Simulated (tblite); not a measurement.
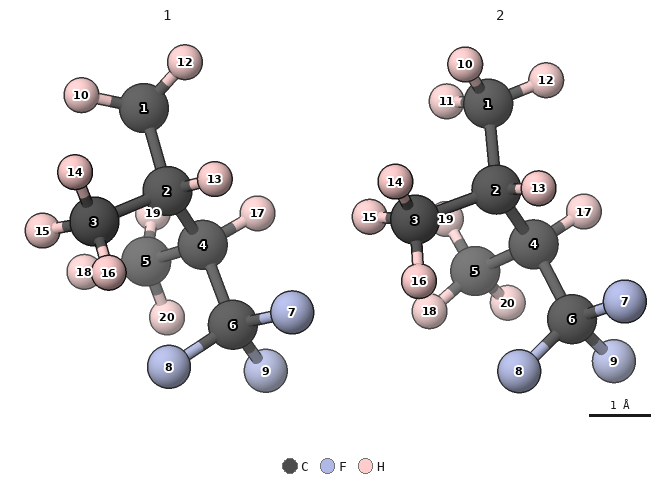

Two geometries of C$_{6}$H$_{11}$F$_{3}$, drawn at one scale. One is the start of a relaxation, the other its converged end. A ball-and-stick model, seen from a free direction.

The calculation used GFN2-xTB geometry optimisation, gas phase in tblite. 

> Which one is relaxed?

Structure 2 is the relaxed one. The largest move after the best rigid fit is that of H10, 1.11 Å. Largest moves by element: H 1.11 Å, F 0.34 Å, C 0.27 Å. Some distances before and after: C2–C4 1.489 → 1.545 Å, C6–F9 1.389 → 1.346 Å, C3–H14 1.125 → 1.087 Å, C6–F7 1.379 → 1.344 Å. Bond angles that change, for instance: H18–C5–H19 115.8° → 109.1°, H15–C3–H16 114.9° → 108.9°, F7–C6–F8 111.6° → 106.2°. Groups turn about C1–C2 by about 50°, C4–C5 by about 30°. Over 101 geometry steps the energy falls by 67.9 kJ/mol. The run took 0.7 s on 1 thread of Arm Neoverse V1, with other jobs on the host.
